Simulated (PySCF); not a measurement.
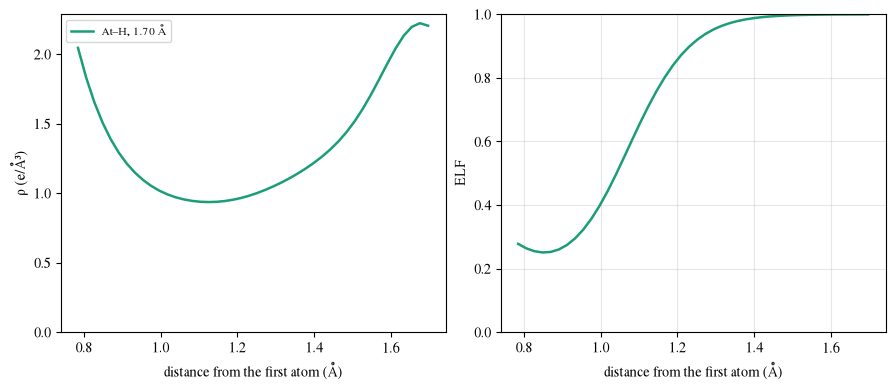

The picture shows: HAt. Total electron density and electron localisation function along straight lines between neighbouring atoms. The curves leave out the atomic cores.

The calculation used PBE0/x2c-TZVPPall, spin-free X2C-1e, Gaussian nucleus, at a bond length of 1.697 Å (PySCF 2.14.0).

**What can be read from the curves?**

At–H (1.70 Å): the density is about 1.5 e/Å³ at the midpoint; the ELF climbs to about 1 towards the hydrogen, as it does in any bond to H.
